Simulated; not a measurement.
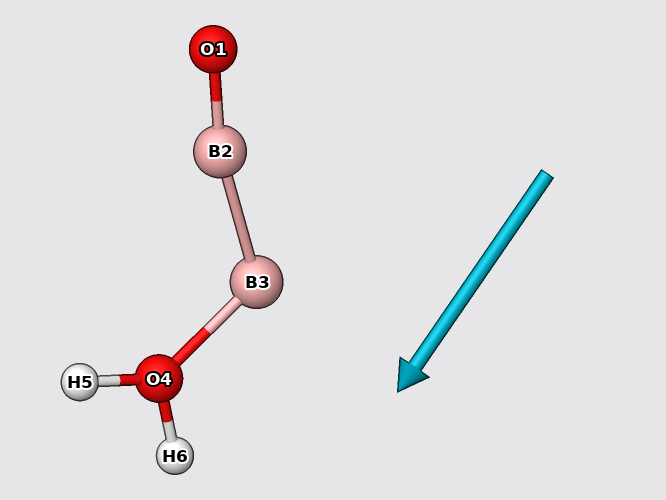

The arrow beside the molecule shows the direction of the dipole moment, from the negative to the positive end (its length means nothing). Computed geometry: PBE-D4/def2-SVP optimisation. No frequency run is at hand to confirm it as a minimum. Level of theory: RKS PBE-D4/def2-SVP.

### Estimate the dipole moment.

7.37 D; it points from the side of O1 to the side of H5, H6 (the outermost atoms at the two ends).

The run behind this (6 atoms in its input) needed 37 s of wall time on 2 threads of Arm Neoverse V2. The host was shared, so the time is rough. The program was a development build.
